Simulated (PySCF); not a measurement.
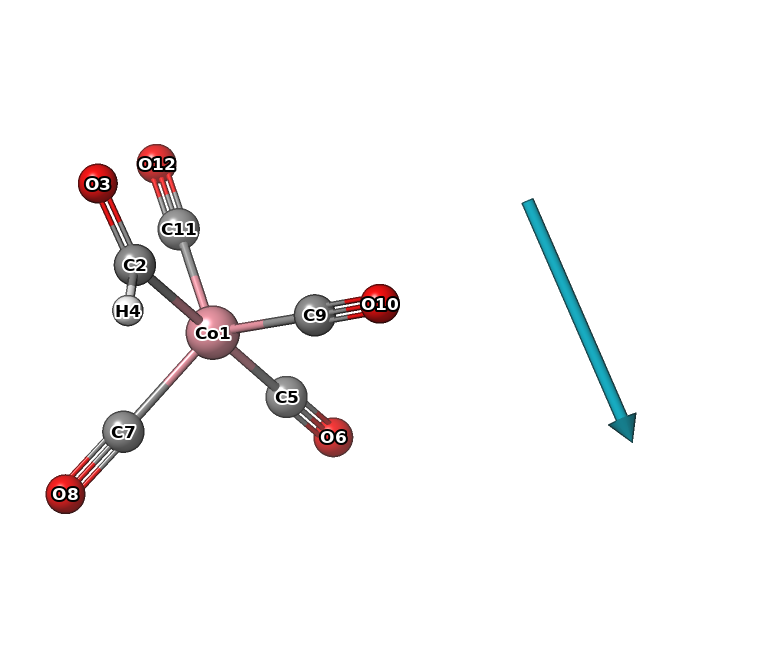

The arrow beside the molecule shows the direction of the dipole moment, from the negative to the positive end (its length means nothing). Charge 0, singlet. The computed structure is the end point of a PBE0-D3(BJ)/def2-SVP optimisation. No frequency run is at hand to confirm it as a minimum. Properties computed with PBE/pcJ-1 (pcSseg-1 on Co), gas phase (PySCF 2.14.0).

### Estimate the dipole moment.

1.53 D; it points from the side of O3, O12 to the side of O6 (the outermost atoms at the two ends).

Cost: the PBE/pcJ-1 Co:pcSseg-1 indirect spin-spin coupling run behind this (12 atoms in its input) needed 3.5 min (wall time) on one thread of Arm Neoverse V1, with a peak memory of 1.3 GiB. The host was shared, so the time is rough.
